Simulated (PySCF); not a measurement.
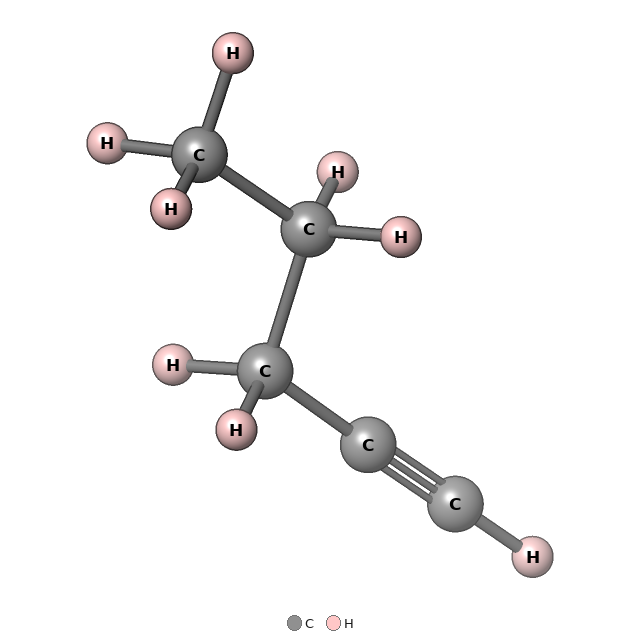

Atoms fade into the background with distance from the viewer. The computed structure is the end point of a PBE0-D3(BJ)/def2-SVP optimisation. No frequency run is at hand to confirm it as a minimum.

### List the symmetry elements and name the point group.

It has 1 mirror plane, so the point group is Cs. The group has 2 operations. The geometry is achiral, and symmetry allows a dipole moment.

Run time: the PBE0-D3(BJ)/def2-SVP geometry optimisation behind this (13 atoms in its input) needed 14 s on one thread (processor not recorded).
